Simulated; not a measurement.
# States layer by layer in O/Hf(0001)

The density of states of O/Hf(0001), projected onto the atoms of each layer (PBE, 6 × 6 k-points in the plane). Symbols along the top name the layers, the dashed line is the Fermi level. The brightest or darkest 1 % of values share one colour.

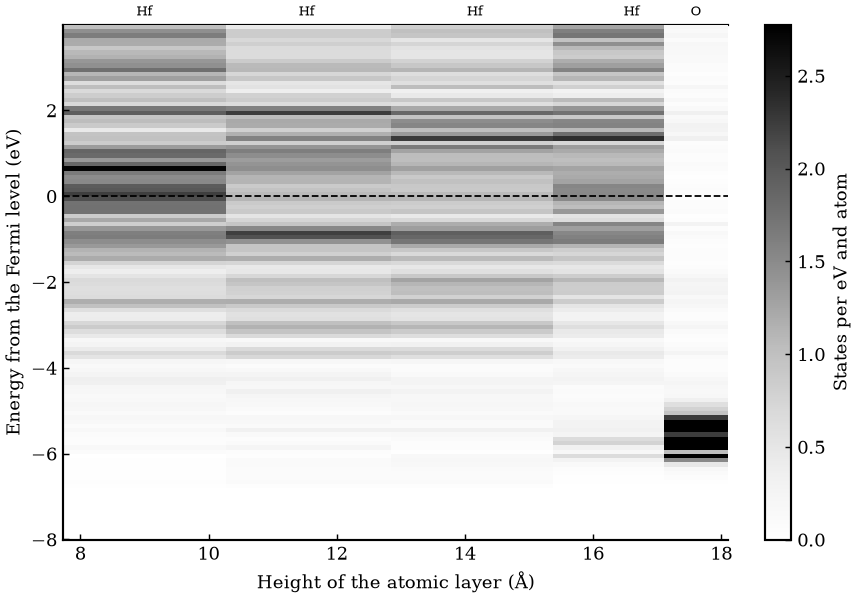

The filled O states in this window gather around −5.5 eV: 85 % of them lie within 0.75 eV of it. Within 1 eV of the Fermi level the Hf layer at 9.0 Å has the most states, 1.68 per eV and atom, and the O layer at 17.6 Å (one atom a cell, where full layers have four) the fewest, 0.09. There is one O atom to 35.5 Å² of surface. O sits on the upper face alone, in fcc hollows; whether it would rather sit elsewhere isn't told here. The lower face is bare. Spin–orbit coupling is left out.

Unless a measurement is named, the values are calculated.

Run time: 7 min on 4 threads of Arm Neoverse V2, shared host (relaxation of atoms and DOS, PBE, Hf16O, 17 atoms, k-mesh 6×6×1, cutoff 420 eV).
